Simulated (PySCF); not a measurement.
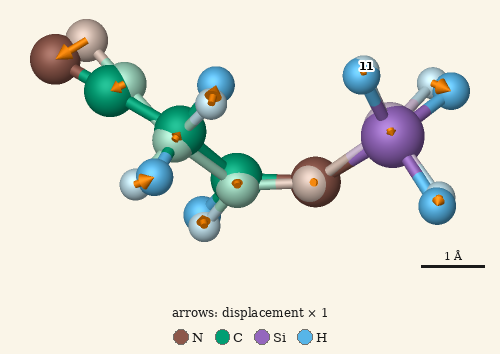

This is a relaxation of C3H6N2Si. The starting structure is drawn faded, the final one solid; orange arrows show the displacements, at their true length. The two geometries are superimposed by the best rigid fit.

A ball-and-stick model, seen at a tilt.

The start comes from GFN2-xTB. Its atoms were then displaced at random by about 0.01 Å.

All numbers below come from PySCF 2.14.0, density-fitted response routines, PBE0-D3(BJ)/def2-SVP geometry optimisation, gas phase. 

Question: Which element moves most?

Answer: Nitrogen: up to 0.59 Å, against 0.39 Å for hydrogen.

Question: What did the optimiser do to the structure, and how much energy did it gain?

Answer: The energy falls by 0.379 eV in 11 geometry steps. The largest move after the best rigid fit is that of an N atom, 0.59 Å. Largest moves by element: N 0.59 Å, H 0.39 Å, C 0.25 Å, Si 0.13 Å. Among the contacts that change: C–N 1.208 → 1.257 Å, C–N 1.112 → 1.157 Å, H–Si 1.447 → 1.489 Å, C–H 1.065 → 1.105 Å. Among the angles between lasting bonds that change: N–Si–H 102.4° → 106.7°, H–Si–H 114.4° → 110.2°, N–Si–H 103.0° → 107.0°. Groups turn about C–C by about 20°. Cost: 67 s on 1 thread of Arm Neoverse V1 (shared host).
